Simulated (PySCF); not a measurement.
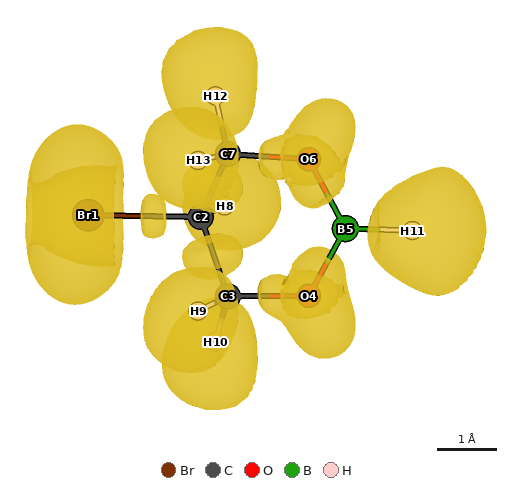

C3H6BBrO2 (SMILES BrC1COBOC1). Isosurface of the electron localisation function at 0.75 (yellow), seen at a tilt. Core shells and regions of very low density are left out.

Geometry: GFN2-xTB.

The calculation used CAM-B3LYP/def2-SVPD, SCF density, gas phase in PySCF.

```xyz
13

Br   -2.5657   -0.5299   -0.9714
C    -0.9521   -0.2264    0.0611
C    -0.4375    1.1906   -0.1682
O     0.7924    1.3787    0.4941
B     1.6128    0.3256    0.7110
O     1.3322   -0.9419    0.3321
C     0.1263   -1.2273   -0.3392
H    -1.2178   -0.3626    1.1127
H    -0.3009    1.3739   -1.2427
H    -1.1426    1.9324    0.2241
H     2.6189    0.5208    1.2656
H    -0.1683   -2.2490   -0.0736
H     0.2980   -1.1844   -1.4233
```

> What do the ELF domains correspond to?

The ELF exceeds this value in one region between bonded Br–C atoms (shared pairs), two regions between bonded C–C atoms (shared pairs), six regions around hydrogen nuclei, two regions on O in which the atom's valence shell and bonds are merged and one ring or bowl of non-bonding electrons around Br.

Values along some short contacts:
B–O (1.35 Å): the ELF peaks at about 0.90 between the atoms; a polar covalent bond. C–O (1.41 Å): the ELF peaks at about 0.90 between the atoms, as expected for a polar covalent bond.

The TDDFT CAM-B3LYP/def2-SVPD run behind this (13 atoms in its input) took 51 s (wall time) on one thread (processor not recorded).
